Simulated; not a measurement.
BCl2F···AlH3O

```
atom    x (Å)    y (Å)    z (Å)
   B   0.1932   0.1290   0.0464
  Cl  -0.4100   0.7784   1.6415
   F   1.4833   0.0911  -0.1967
  Cl  -0.9708  -0.1467  -1.2898
   O  -0.1608  -2.2745   0.9664
  Al  -1.0308  -2.9162  -0.4124
   H  -0.0613  -3.5407  -1.5080
   H  -2.6206  -3.0737  -0.3786
   H  -0.5738  -1.7917   1.7231
```

Not at a stationary point (largest force 1.2 eV/Å).

Method: RKS PBE/def2-SVP.

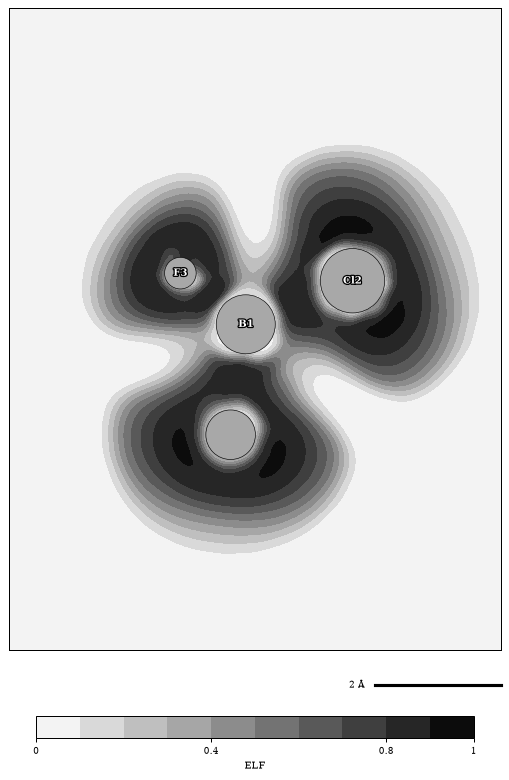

Figure 1. ELF on the plane of atoms Cl2, B1 and F3. Grey discs cover the atomic cores.

Question: Interpret the plot.

Answer: The plane passes through B, Cl and F nuclei. B–F (1.31 Å): the ELF peaks at about 0.85 between the atoms: a polar covalent bond. The ELF also peaks beside Cl4, Cl2 and F3, away from the bonds: lone-pair regions.

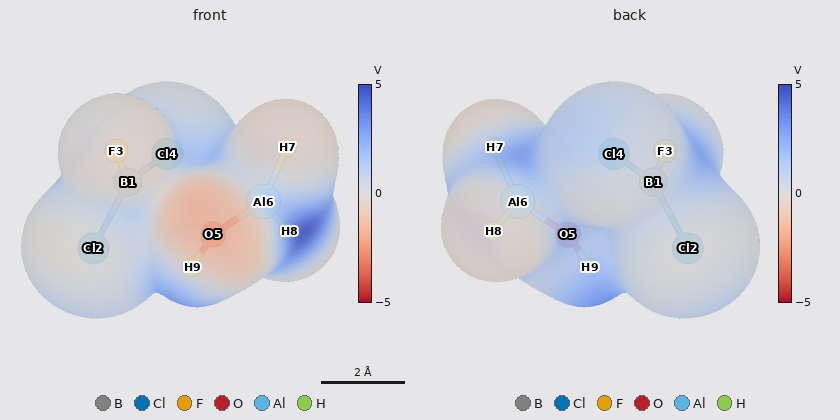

Figure 2. The molecular electrostatic potential painted on the density surface at 0.004 e/bohr³, seen from the front and from behind; red is negative and blue positive.

Question: Where is the surface potential most negative and most positive?

Answer: The most negative region (about −1.6 V) lies over O5, the most positive (about +4.1 V) over Al6. Cl4 shows a σ-hole: about +1.1 V at the tip opposite its bond, against about +0.5 V on its flanks. O5 is a likely acceptor of a hydrogen bond.

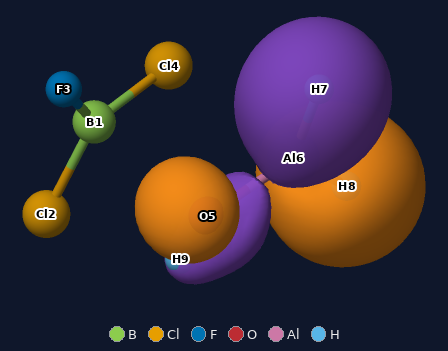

Figure 3. The HOMO at ±0.08 Å⁻³ᐟ² (orange and purple are the two phases), seen at a tilt.

Question: What is the character of this orbital?

Answer: By Hirshfeld shares it lies mainly on H8 (about 30 %), Al6 (about 30 %), H7 (about 20 %) and O5 (about 15 %). Its energy is −6.96 eV.

Time and hardware: the PBE/def2-SVP relaxation behind this (9 atoms in its input) took 61 s of wall time on 2 threads of AMD EPYC 7R43 (Zen 3), with a peak memory of 0.19 GiB. The command was `dft run input.yaml --threads 2 --pin off --max-ram 3072MiB --backend cpu --events-out ev --progress --plain --runs-dir out`. The host was shared, so the time is rough. The program was a development build.
